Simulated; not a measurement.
# Amorphous In₂O₃ at 6.40 g/cm³: density of states by PBEsol, PBE, r²SCAN and HSE06

Amorphous In₂O₃ at 6.40 g/cm³. The cell has 75 atoms. It was melted and quenched with a machine-learned potential, then relaxed with PBE. The same atoms were then run with PBEsol, PBE, r²SCAN and HSE06, each at the Γ point alone. Each curve has its zero at its own highest filled level.

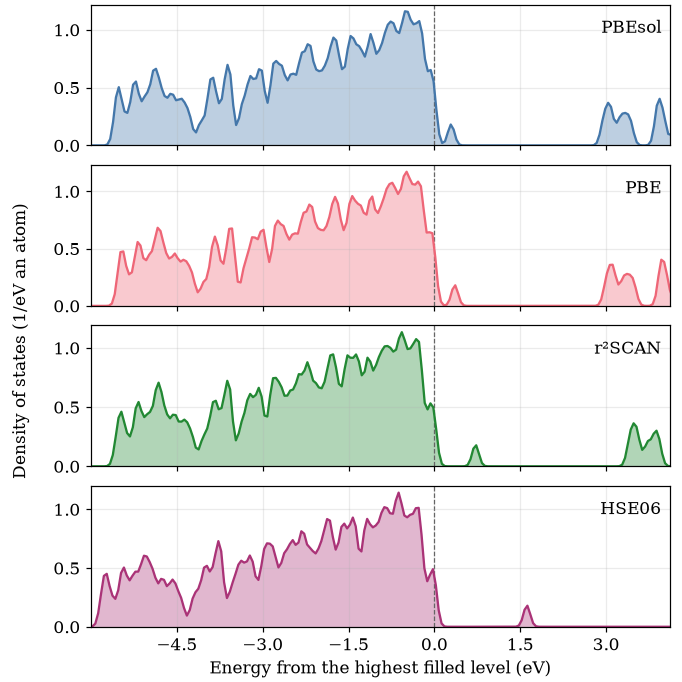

| functional | gap (eV) |
| --- | --- |
| PBEsol | 0.29 |
| PBE | 0.36 |
| r²SCAN | 0.72 |
| HSE06 | 1.61 |

The lone PBEsol peak at 0.3 eV is a single level: the Γ point catches only the bottom of that band here and with the other functionals, and more k-points would fill the empty stretch above it. From PBEsol to HSE06 the gap grows by 1.32 eV, from 0.29 to 1.61 eV. Spin–orbit coupling is left out.

Values given without a source come from calculations.

Wall times of the underlying runs (SCF and DOS, In2O3, 75 atoms, k-mesh 1×1×1), all on 4 threads of AMD EPYC 9R45 (Zen 5), shared host:

| level | cutoff | wall time |
| --- | --- | --- |
| PBE | 420 eV | 6.1 s |
| HSE06 | 420 eV | 1.9 min |
| r2SCAN | 500 eV | 15 s |
| PBEsol | 420 eV | 6.1 s |
